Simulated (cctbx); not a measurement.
# Structure factors of Ca₃SnO: free atoms against the crystal

Ca₃SnO in the cubic space group Pm3̄m, a = 4.852 Å. Static structure factors of the conventional cell, from a PBE density from GPAW (a 550 eV cutoff and 5 × 5 × 5 k-points), are set against those of free spherical atoms at the same places. The cell and the atoms were relaxed with PBE first.

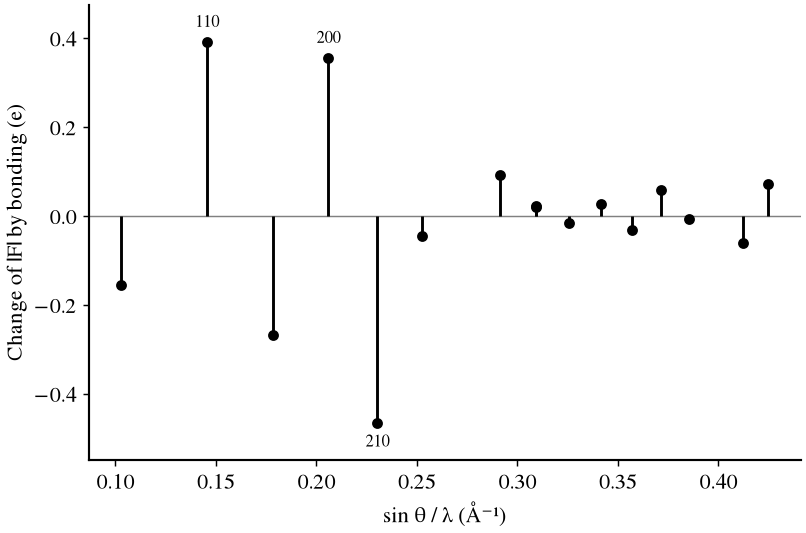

Among the reflections shown the largest change is on 210: |F| goes from 19.97 to 19.51 e, a change of −2.3 %. Past 0.29 Å⁻¹ no reflection shown changes by more than 0.10 e. The outer electrons, which bonding moves, are spread out in space, so they scatter to low angles; the compact cores rule the rest.

| reflection | d (Å) | free atoms (e) | crystal (e) | change (e) |
| --- | --- | --- | --- | --- |
| 100 | 4.852 | 21.74 | 21.58 | −0.155 |
| 110 | 3.431 | 34.22 | 34.61 | 0.392 |
| 111 | 2.801 | 80.35 | 80.08 | −0.267 |
| 200 | 2.426 | 87.83 | 88.19 | 0.356 |
| 210 | 2.170 | 19.97 | 19.51 | −0.467 |
| 211 | 1.981 | 29.15 | 29.11 | −0.046 |
| 220 | 1.715 | 75.16 | 75.25 | 0.093 |
| 221 | 1.617 | 18.84 | 18.86 | 0.019 |

Unless a measurement is named, the values are calculated.

Wall times in the study that this comes from, which may hold more runs than are used here (Ca3SnO), on shared hosts:

| program | run | level | atoms | k-mesh | cutoff | hardware | wall time |
| --- | --- | --- | --- | --- | --- | --- | --- |
| GPAW | SCF and density | PBE | 5 | 5×5×5 | 550 eV | 4 MPI ranks of Intel Xeon at 2.60GHz (Ice Lake) | 10 s |
| cctbx | structure factors | – | – | – | – | 1 thread of Intel Xeon at 2.60GHz (Ice Lake) | 0.26 s |

Each time is that of one step. Some steps read the files of earlier runs, which need not all be listed here.
